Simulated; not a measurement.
# States layer by layer in B/Rh(111)

The density of states of B/Rh(111), projected onto the atoms of each layer (PBE, 6 × 6 k-points in the plane). Symbols along the top name the layers, the dashed line is the Fermi level. The brightest or darkest 1 % of values share one colour.

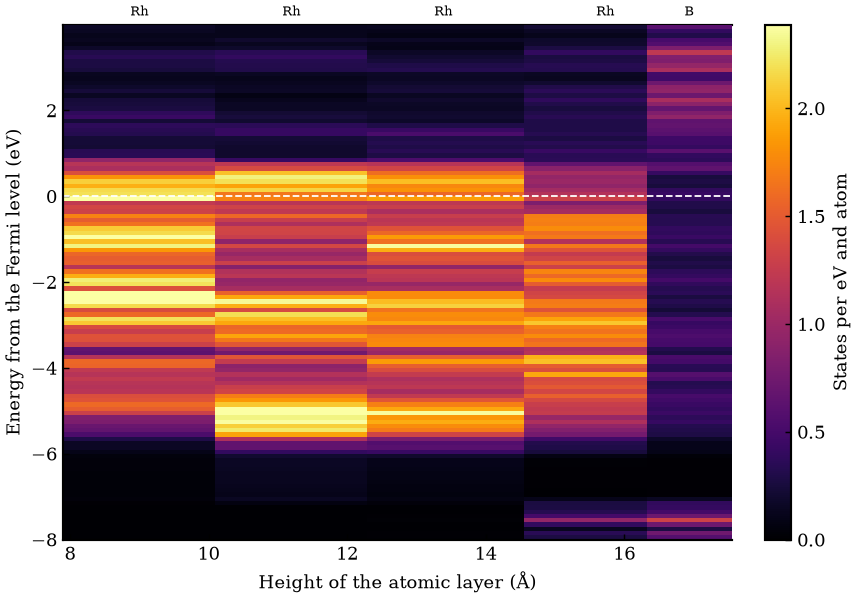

Within 1 eV of the Fermi level the Rh layer at 9.0 Å has the most states, 1.66 per eV and atom, and the B layer at 16.9 Å the fewest, 0.37. There is one B atom to 12.5 Å² of surface. B sits on the upper face alone, in fcc hollows; whether it would rather sit elsewhere isn't told here. The lower face is bare.

Unless a measurement is named, the values are calculated.

Cost of the run (relaxation of atoms and DOS, PBE, BRh8, 18 atoms, k-mesh 6×6×1, cutoff 420 eV): 14 min of wall time on 4 threads of AMD EPYC 7571, shared host.
